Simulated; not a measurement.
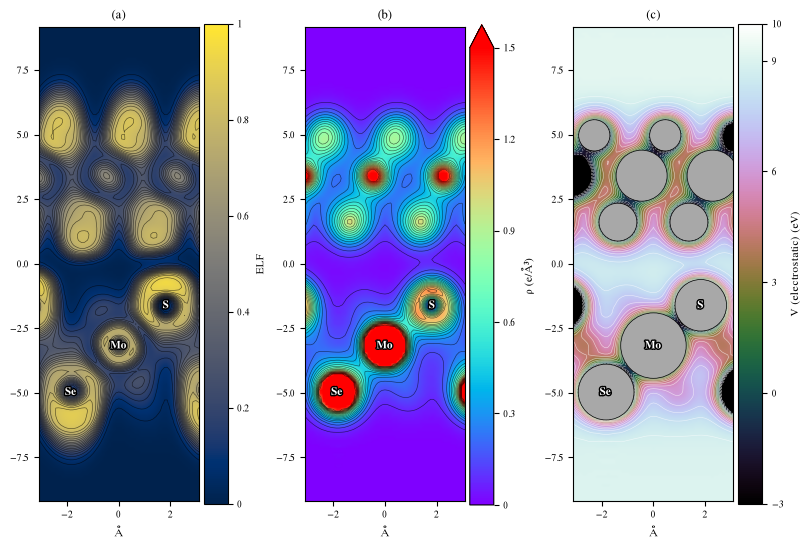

The picture shows: MoSeS (slab). (a) ELF; (b) valence pseudo-density; (c) electrostatic potential (local pseudopotential plus Hartree) felt by an electron on the (110) plane of the calculation cell, a cut from vacuum to vacuum. Grey discs cover the atomic cores in the potential map.

Computed without spin polarisation.

Computed with an electronic-structure code, DFT PBE+D3(BJ), scalar-relativistic, plane waves, PAW.

Core electrons are frozen (PAW), and the valence fields are smoothed inside the atomic spheres.

> Read the bonding off the picture.

The plane passes through Mo, S and Se nuclei. Atoms just off the plane (Mo, 0.8 Å away, S, 0.8 Å away and Se, 0.8 Å away) can leave unmarked features too. Mo–S (2.41 Å): ρ is about 0.58 e/Å³ halfway; the ELF peaks at about 0.85 in the valence shell of S, 0.8 Å from its nucleus, and is about 0.40 at the midpoint. Mo–Se (2.57 Å): the density is about 0.47 e/Å³ at the midpoint; the ELF is about 0.40 at the midpoint. The density dies away to nearly zero in the vacuum. The features right at Mo lie inside the PAW spheres, where the map follows smoothed inner orbitals and isn't to be read closely. Outside the cores the potential energy rises away from the atoms and is highest in the vacuum; its zero is arbitrary.

The PBE+D3(BJ) single point behind this (6 atoms in its input) took 43 s (wall time) on one thread of Arm Neoverse V1, with a peak memory of 0.58 GiB. Command: `dft run input.yaml --threads 1 --pin off --max-ram 3072MiB --backend cpu --events-out ev --progress --plain --runs-dir out`. The host was shared, so the time is rough. The program was a development build.
